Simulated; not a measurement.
```xyz
15

Si   -0.6787   -0.0677    1.1908
O    -0.0033   -0.3848   -0.6766
Si    0.8106   -1.7010   -1.3035
F     0.4375   -1.1415    1.5959
F    -1.1793    0.2826    2.6973
H    -1.9762   -0.4691    0.6390
H    -0.3022    1.8882   -0.3081
N    -0.0653    1.6116    0.8703
H    -0.1949    0.4699   -1.2432
F    -0.4462    1.8061   -1.4838
H     2.2238   -1.6883   -0.8590
H     0.1339   -2.9311   -0.8364
H     0.7399   -1.5871   -2.7796
H     0.9475    1.6478    0.9502
H    -0.4471    2.2642    1.5466
```

A transition-state structure; geometry: PBE0-D4/def2-TZVP.

Method: RKS PBE0-D4/def2-TZVPP.

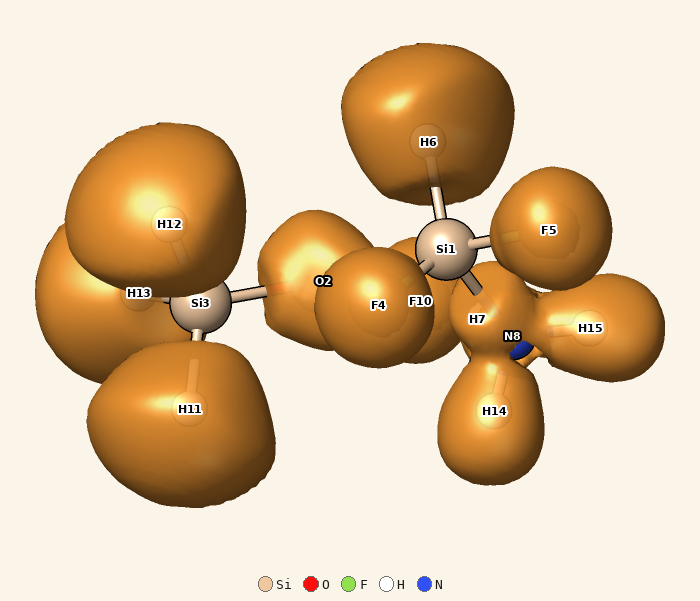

F2H4NSi···H4OSi···F. Isosurface of the electron localisation function at 0.75 (orange), seen from one side. Only the valence region is drawn (cores and ρ < 0.01 e/Å³ removed).

Q: What do the ELF domains correspond to?

A: At this value the surface marks out four regions around hydrogen nuclei, three regions wrapped around F (the valence shell of each), one joined region spread over several atoms (H, N), in which their bonds and any lone pairs are merged and one joined region spread over several atoms (H, O), in which their bonds and any lone pairs are merged.

Values along some short contacts:
F10···H7 (1.19 Å): the ELF climbs to about 0.85 towards the hydrogen, whose own shell it is. Si–F (1.60 Å): the ELF peaks at about 0.85 in the valence shell of F, 0.6 Å from its nucleus, and is about 0.55 at the midpoint.

Cost: the PBE0-D4/def2-TZVPP run behind this (15 atoms in its input) needed 9.5 s (wall time) on one NVIDIA H100 GPU, with 4 threads of AMD EPYC 7R13. The command was `dft run in.yaml --threads 4 --pin off --events-out ev --progress --plain --max-ram 66560MiB --backend cuda --devices 0, --max-vram 37GiB`. The host and GPU were shared, so the time is rough. The program was a development build.
